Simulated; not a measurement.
# ZnO: single-point calculation

ZnO (slab, 4 atoms in the cell), computed with DFT, PBE, dispersion d3bj, plane waves, PAW, no spin polarisation.

Figures and captions count atoms from 1; the log counts them from 0 in places.

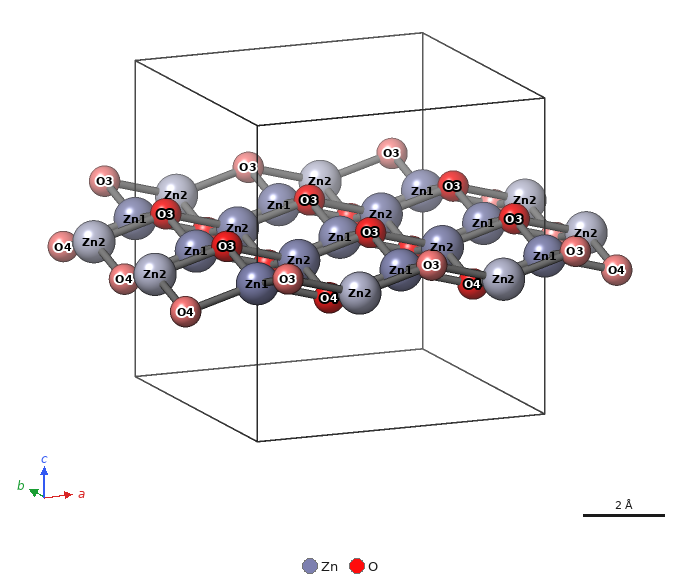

The structure (ball-and-stick view of the 2 × 2 repeat of the cell, with the vacuum cut short, seen slightly off an axis; neighbours outside the cell are drawn fainter; atoms are numbered from 1 in the order of the input). An atom can appear more than once, as a periodic image. Near neighbours in the periodic cell (some may lie outside the picture): Zn has 4 O at 2.02 Å; O has 4 Zn at 2.02 Å.

**Results in brief**

- outcome: converged
- electrons treated: 36
- free energy: −7772.6916 eV
- Fermi energy: −4.913 eV
- gap on the k-point mesh: 1.96 eV
- largest force (length of the vector): under 0.001 eV/Å
- hardware: 2 threads of Arm Neoverse V2, 24 GiB of memory available, shared host
- wall time: 15 s (CPU time 29 s)
- peak memory: 0.67 GiB

**Notes**

Settings chosen away from the usual ones: scf.algorithm set to direct_min; accuracy set to medium; scf.n_extra_bands set to 1; basis.ecutwfc removed.

**The input**
```yaml
crystal:
  lattice:
    - [3.8861241402, 0.0, 0.0]
    - [0.0, 3.8861241402, 0.0]
    - [0.0, 0.0, 30.0]
  atoms:
    - { symbol: Zn, position: [0.0, 0.0, 0.5] }
    - { symbol: Zn, position: [0.5, 0.5, 0.5] }
    - { symbol: O, position: [0.0, 0.5, 0.5179351402] }
    - { symbol: O, position: [0.5, 0.0, 0.4820648598] }
  periodic: [true, true, false]
kpoints:
  mp_grid: { grid: [8, 8, 1] }
hamiltonian:
  xc: pbe
  dispersion: d3bj
scf:
  occupations: { method: gaussian, width: 0.02 }
  algorithm: direct_min
  n_extra_bands: 1
output:
  forces: true
  eigenvalues: true
  stress: true
accuracy: medium
```

Command:
```bash
dft run input.yaml --threads 2 --pin off --max-ram 5120MiB --backend cpu --events-out ev --progress --plain --runs-dir out
```

**Log**
```
scf.n_extra_bands = 1 over 18 filled bands (N_el = 36.0): the run solves 19 bands
Engine: dft, aarch64-unknown-linux-gnu
Pseudopotentials: kind: paw
Pseudopotential: Zn, paw, valence charge 12, recommended cutoff 420 eV (normal), Zn.paw
Pseudopotential: O, paw, valence charge 6, recommended cutoff 420 eV (normal), O.paw
Functional definition: PBE
  parameter kappa = 0.804
  parameter beta = 0.06672455060314922
  exchange = pbe_x(kappa = kappa, mu = beta*pi^2/3)
  correlation = pbe_c(beta = beta)
Crystal: 4 atoms, lattice volume = 453.059 Å³
Basis set: ecut = 420 eV, 8949 PW (Γ), exchange–correlation on 54×54×432 points (8 copies of the dense FFT grid, shifted against one another)
Bands: 19, of which v1, the nominal top of the filled ones, is band 18 counted from 1 (17 counted from 0)
Symmetry: 16 space group operations
Space group: P4/nmm (ITA 129), of the structure as read, at distance tolerance 7.7e-5 Å
k-points: 15 of 64
Non-local potential: Zn, projectors of the file, l = 0: 2, l = 1: 2, l = 2: 3, l = 3: 1
Non-local potential: O, projectors of the file, l = 0: 2, l = 1: 2, l = 2: 1
PAW form: soft (Blöchl's): semilocal exchange-correlation on the pseudo side does not see the compensation charge
PAW one-centre angular grid: Zn, 590 points (default); XC on 64 Gauss nodes
PAW one-centre angular grid: O, 110 points (default); XC on 64 Gauss nodes
Initial density: superposition of atomic densities (neutral atoms: chi_scale 0, normalization atom), corrected by the library's trained network
Initial wavefunctions: pseudopotential atomic-orbital guess
Functional: x = pbe(κ = 0.804, μ = 0.2195149727645171), c = pbe(β = 0.06672455060314922)
SCF iter   1: F=—  HF=-7772.685048 eV  |F-HF|=—  |Δ(HF+E_count)|=         —  Δρ=1.52e-3  dr2=4.91e-3  ethr=1.77e-3  ⟨swp⟩=9.1  Hψ=1381  notcnv=0
preconditioner: auto → Resta (q_TF=auto, 1.789 Å⁻¹)  ε∞=2.2  [insulator: Δε(μ)=1.937 eV  Ē_g=9.750 eV  σ=0.020 eV  W_gap=1.00  n_scr=44 (ndim 8)  ℏωp=10.5 eV  f_vac=0.855  D(μ)=0.00/eV (n_scr^D=0)  ε∞_Penn≈2.2  vacuum switching on, ρ_ref=6.9e-3 e/Å³]
SCF iter   2: F=—  HF=-7772.692824 eV  |F-HF|=—  |Δ(HF+E_count)|=   7.78e-3  Δρ=9.35e-4  dr2=3.23e-3  ethr=1.36e-5  ⟨swp⟩=5.7  Hψ=1146  notcnv=0  defer=3
SCF iter   3: F=—  HF=-7772.691791 eV  |F-HF|=—  |Δ(HF+E_count)|=   1.03e-3  Δρ=4.09e-4  dr2=5.21e-4  ethr=8.97e-6  ⟨swp⟩=4.0  Hψ=769  notcnv=0  defer=1
iter 4 solved again at ethr=9.18e-9 eV; its pass at ethr=1.45e-6 eV (dr2=3.30e-6 eV) is discarded
SCF iter   4: F=—  HF=-7772.691632 eV  |F-HF|=—  |Δ(HF+E_count)|=   1.59e-4  Δρ=4.71e-5  dr2=8.91e-6  ethr=9.18e-9  ⟨swp⟩=5.1  Hψ=1732  notcnv=0
eigensolver tolerance schedule calibrated: the retry pair's looser diagonalisation under-reported the residual by θ = 0.63 (0.29/decade); ethr = c·dr2/N_el runs at the constant in force after the calibration composes with the one it found (an armed cap, an earlier calibration), c = 1.2e-2
SCF iter   5: F=—  HF=-7772.691626 eV  |F-HF|=—  |Δ(HF+E_count)|=   5.67e-6  Δρ=2.18e-5  dr2=1.42e-6  ethr=3.02e-9  ⟨swp⟩=4.8  Hψ=1093  notcnv=0
iter 6 did not close the SCF: its close was put off until two iterations running show no level that it waits for move by more than its bar (scf_convergence_deferred on its scf_iter line)
SCF iter   6: F=-7772.691625 eV  HF=-7772.691625 eV  |F-HF|=3.72e-8  |Δ(HF+E_count)|=   5.57e-7  Δρ=2.05e-6  dr2=1.33e-8  ethr=4.83e-10  ⟨swp⟩=4.1  Hψ=912  notcnv=0
SCF iter   7: F=-7772.691625 eV  HF=-7772.691625 eV  |F-HF|=3.54e-9  |Δ(HF+E_count)|=   1.17e-8  Δρ=8.65e-7  dr2=2.11e-9  ethr=4.52e-12  ⟨swp⟩=5.0  Hψ=1175  notcnv=0
SCF 1 converged in 7 iterations: F = -7772.691625 eV  dr2 = 2.11e-9
  Residual-converged pass: ⟨swp⟩=2.0  Hψ=369  notcnv=0  max |occ|·‖R‖ = 6.6e-6 eV (tolerance 6.7e-6 eV)  dr2=2.12e-9  dr2_onsite=1.94e-9  max |Δocc| = 0.0e0
  greatest PAW one-centre occupation: 0.991 electrons in one spin orbital (limit 2), on the Zn atom at site 1 (counted from 0), in its partial waves of l = 2
```

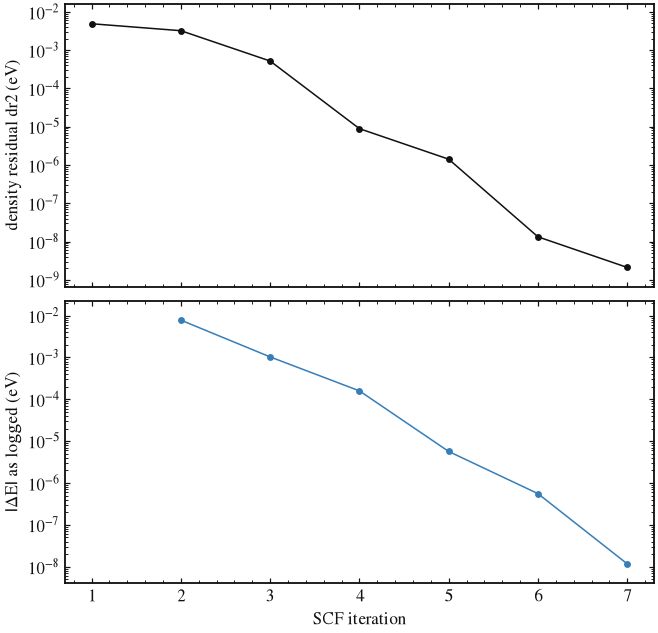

Convergence of the self-consistent field: density residual dr2 and size of the energy change against the SCF iteration. The residual falls at every step.

```
SCF converged after 7 iterations
Stability not checked: this state was not tested for a lower state beside it, because a direct minimisation reached the state, and no test of it is asked (direct_minimisation; see scf.lower_state_search)
Free energy (F): -7772.691625 eV
Harris-Foulkes:  -7772.691625 eV  (|F-HF|=3.54e-9)
Internal energy: -7772.691625 eV  (E = F + TS)
E sigma→0 (E₀):  -7772.691625 eV
Fermi energy:    -4.913344 eV
--- Per-component energies (eV) ---
  E_band       = -404.827757
  E_kinetic    = 609.476784
  E_local      = -57274.547042  (includes V_loc(G=0)·N_el)
  E_nonlocal   = 1335.334145
  E_hartree    = 28046.596843
  E_xc         = -418.864865
  E_vxc        = -288.280759  (∫ρ·V_xc dr)
  E_paw        = -3980.624019  (= ΣΔE_a)
  E_vpaw       = -880.003661  (= ΣTr[D̂ρ^β])
  E_aug_tail   = 0.004159  (compensation charges beyond the density's cutoff)
  E_ewald      = 23910.329320
  E_disp       = -0.396951  (pairwise vdW)
  E_smearing   = -0.000000  (= −TS)
  E_closure    = 0.000000  (closes the sum)
  Σ components = -7772.691625   (vs F -7772.691625, Δ=0.00e0)
--- Forces (eV/Å), atoms counted from 1 ---
  atom   1  Zn     0.00000000     0.00000000     0.00000000
  atom   2  Zn    -0.00000000     0.00000000    -0.00000000
  atom   3  O      0.00000000     0.00000000    -0.00003950
  atom   4  O     -0.00000000     0.00000000     0.00003950
  max |Σ_I F_I| component: 1.11e-16 eV/Å
--- 2D stress c σ (N/m, compression-positive) ---
        0.007542       0.000000       0.000000
        0.000000       0.007542       0.000000
        0.000000       0.000000       0.000000
  P = ½ c Tr σ = 0.0075 N/m
--- Band table (eV; the first three rows and the last of 15) ---
  k-point 0: bands = ["-23.4530", "-22.4785", "-11.2969", "-11.2969", "-11.2056", "-11.0551", "-10.9589", "-10.9589", "-10.6221", "-10.5730", "-10.3024", "-9.9820", "-9.3534", "-9.3534", "-7.3182", "-7.1872", "-6.9664", "-6.9664", "-3.9355"]
  k-point 1: bands = ["-23.3988", "-22.4929", "-11.4080", "-11.3631", "-11.1830", "-11.1158", "-11.0076", "-10.9663", "-10.6051", "-10.3885", "-10.3838", "-10.1448", "-9.5972", "-9.0975", "-7.5759", "-7.0048", "-6.9808", "-6.8701", "-3.5598"]
  k-point 2: bands = ["-23.2495", "-22.5453", "-11.5907", "-11.4642", "-11.4249", "-11.1335", "-10.9803", "-10.8393", "-10.7318", "-10.6060", "-10.3642", "-10.3485", "-9.6321", "-8.6302", "-7.9986", "-7.1293", "-6.7384", "-6.6816", "-2.6845"]
  k-point 14: bands = ["-22.6503", "-22.6503", "-12.6475", "-12.6475", "-11.6211", "-11.6211", "-11.0422", "-11.0422", "-10.5407", "-10.5407", "-10.4975", "-10.4975", "-9.2135", "-9.2135", "-7.1322", "-7.1322", "-6.1657", "-6.1657", "1.1318"]
```
